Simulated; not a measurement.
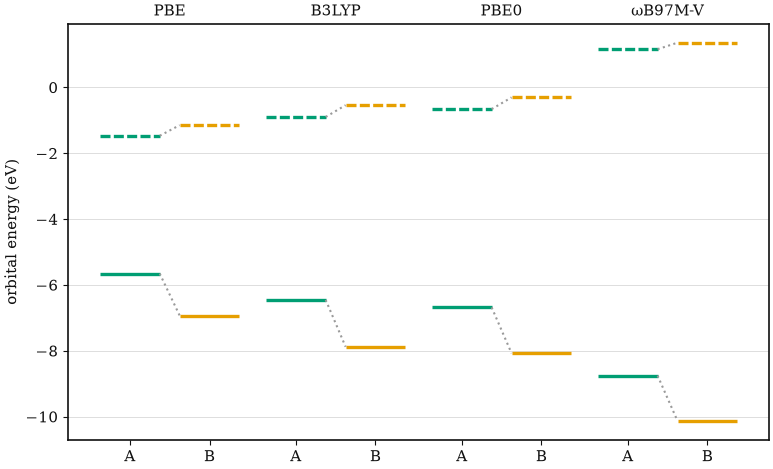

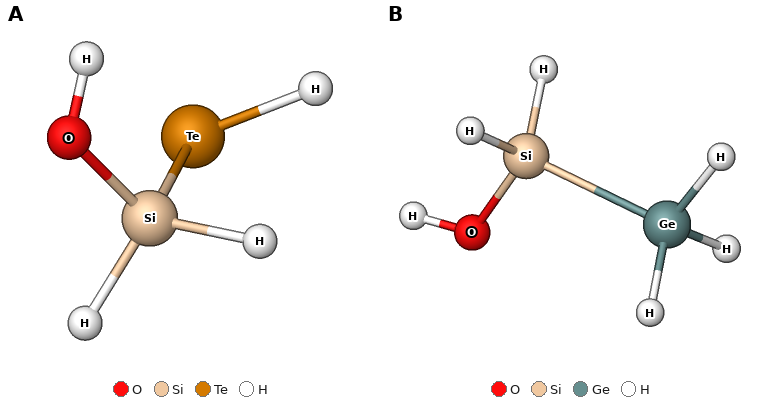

One change: A, SiH₄TeO (SMILES O[SiH2][TeH]), becomes B, GeSiH₆O (SMILES O[SiH2][GeH3]). TeH on Si is replaced by GeH₃. HOMO (solid) and LUMO (dashed) computed in def2-TZVPP at PBE0-D4/def2-TZVP geometries, both minima by their frequencies, gas phase. Empty levels above zero depend strongly on the basis.

Question: What does the change do to HOMO and LUMO?

Answer: PBE: the HOMO falls by 1.27 eV, the LUMO rises by 0.32 eV, and the separation goes from 4.18 to 5.78 eV. B3LYP: the HOMO falls by 1.42 eV, the LUMO rises by 0.36 eV, and the separation goes from 5.55 to 7.34 eV. PBE0: the HOMO falls by 1.39 eV, the LUMO rises by 0.36 eV, and the separation goes from 6.02 to 7.77 eV. ωB97M-V: the HOMO falls by 1.38 eV, the LUMO rises by 0.20 eV, and the separation goes from 9.91 to 11.49 eV.

Question: Do the functionals agree on the effect?

Answer: They agree on the direction for both levels; the HOMO shift lies between −1.42 and −1.27 eV and the LUMO shift between 0.20 and 0.36 eV, while the separations themselves differ by up to 5.7 eV between functionals.

Known limits of this run: core potentials past krypton; spin-orbit coupling is left out, and with Te it can shift these values.
